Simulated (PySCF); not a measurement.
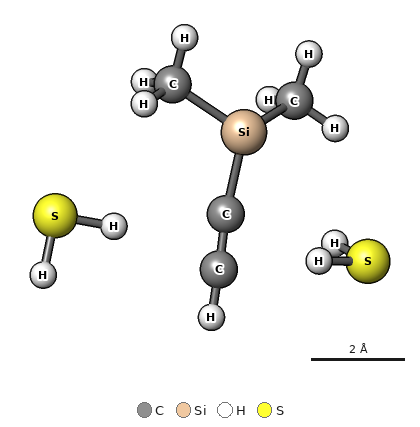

The input geometry (ball-and-stick view, seen at a tilt). Bond lengths as drawn: C–C 1.21 Å, C–H 1.05 to 1.09 Å, C–Si 1.84 to 1.90 Å and H–S 1.33 Å.

C4H11S2Si: interaction-energy calculation

C4H11S2Si, multiplicity 2, SMILES C#C[Si](C)C.S.S, computed with PBE0-D3(BJ)/def2-SVPD interaction energy, counterpoise and uncorrected, gas phase (PySCF 2.14.0).

The geometry comes from this level: GFN2-xTB.

**Input**
```
{"job": {"kind": "inter", "xc": "PBE0", "basis": "def2-SVPD", "disp": "d3bj", "pairs": true}, "charge": 0, "multiplicity": 2, "parts": [{"atoms": "0-11", "charge": 0, "multiplicity": 2}, {"atoms": "12-14", "charge": 0, "multiplicity": 1}, {"atoms": "15-17", "charge": 0, "multiplicity": 1}]}
C     -0.097124    -0.732710     2.892392
C      0.030786    -0.379455     1.740503
Si     0.492859     0.293216     0.091943
C     -0.751691     1.579415    -0.534281
C      0.843061    -1.086472    -1.163478
H     -0.252560    -1.061748     3.880372
H     -1.702714     1.105756    -0.771610
H     -0.392161     2.066608    -1.436342
H     -0.944205     2.347964     0.207614
H      1.223335    -0.676299    -2.094889
H     -0.068942    -1.635450    -1.393180
H      1.574928    -1.794376    -0.787468
S     -3.014370     1.660105     2.554295
H     -3.169657     1.450756     3.854953
H     -2.006323     0.794504     2.471511
S      1.945479    -3.610588     1.612775
H      1.361224    -2.489799     2.029085
H      0.830270    -4.039966     1.036415
```

The first line tells a small driver script what to run in PySCF; the rest is the geometry in Å.

Hardware: 1 CPU thread, shared host.

Launch command:
```bash
OMP_NUM_THREADS=1 python <driver script> task.json out
```

**Output**
```
part 1, own basis, geometry of the cluster
coarse grid: 10312 points
cycle   1  E = -445.3977316748  dE =  2.596e-01  |g| = 3.395e-01  |ddm| = 4.553e+00
cycle   2  E = -445.3898166772  dE =  7.915e-03  |g| = 3.625e-01  |ddm| = 1.360e+00
cycle   3  E = -445.4631492756  dE = -7.333e-02  |g| = 5.169e-02  |ddm| = 5.599e-01
cycle   4  E = -445.4638572337  dE = -7.080e-04  |g| = 3.897e-02  |ddm| = 1.079e-01
cycle   5  E = -445.4647034560  dE = -8.462e-04  |g| = 4.592e-03  |ddm| = 7.739e-02
cycle   6  E = -445.4647244973  dE = -2.104e-05  |g| = 1.464e-03  |ddm| = 1.633e-02
cycle   7  E = -445.4647287072  dE = -4.210e-06  |g| = 5.976e-04  |ddm| = 9.967e-03
final grid: 94368 points
cycle   8  E = -445.5253175578  dE = -2.103e-05  |g| = 4.674e-03  |ddm| = 5.149e-02
cycle   9  E = -445.5253157678  dE =  1.790e-06  |g| = 5.133e-03  |ddm| = 1.240e-02
cycle  10  E = -445.5253296839  dE = -1.392e-05  |g| = 3.814e-04  |ddm| = 5.861e-03
[... 87 cycles left out ...]
cycle   6  E = -844.6571112510  dE = -7.428e-08  |g| = 7.949e-05  |ddm| = 7.040e-04
cycle   7  E = -844.6571112558  dE = -4.770e-09  |g| = 3.116e-05  |ddm| = 2.258e-04
cycle   8  E = -844.6571112569  dE = -1.135e-09  |g| = 1.108e-05  |ddm| = 1.316e-04
cycle   9  E = -844.6571112571  dE = -1.658e-10  |g| = 4.359e-06  |ddm| = 4.378e-05
converged SCF energy = -844.6571112571

parts 2 and 3 in the basis of the cluster
final grid: 139344 points
cycle   1  E = -798.2579290246  dE = -1.270e-03  |g| = 2.918e-03  |ddm| = 8.594e-01
cycle   2  E = -798.2579316155  dE = -2.591e-06  |g| = 1.579e-03  |ddm| = 4.136e-02
cycle   3  E = -798.2579324320  dE = -8.165e-07  |g| = 4.928e-04  |ddm| = 4.078e-03
cycle   4  E = -798.2579325184  dE = -8.641e-08  |g| = 6.883e-05  |ddm| = 1.491e-03
cycle   5  E = -798.2579325198  dE = -1.427e-09  |g| = 8.441e-06  |ddm| = 1.269e-04
cycle   6  E = -798.2579325198  dE = -2.137e-11  |g| = 2.397e-06  |ddm| = 3.321e-05
converged SCF energy = -798.2579325198

Interaction energy (kcal/mol)
  counterpoise       -5.468
  uncorrected        -6.914
  dispersion part    -3.911
  deformation        -0.204
  binding            -5.673

Decomposition of the uncorrected value (kcal/mol)
  electrostatic      -8.725
  Pauli              11.289
  orbital            -5.567
  dispersion         -3.911

Charge of each part in the cluster: 0.028 -0.016 -0.012

Pairs (kcal/mol): 1-2 -2.728, 1-3 -3.004, 2-3 0.079
  two-body sum -5.652, many-body rest 0.184
```

**Results in brief**

| quantity | value |
| --- | --- |
| outcome | converged |
| total energy | −1243.803008 hartree |
| interaction energy, counterpoise-corrected | −5.47 kcal/mol |
| ⟨S²⟩ | 0.756 |
| dipole moment | 0.70 D |
| wall time | 5.3 min |
| peak memory | 0.65 GiB |

Hardware used: one thread of Arm Neoverse N1. The machine was shared with other jobs.
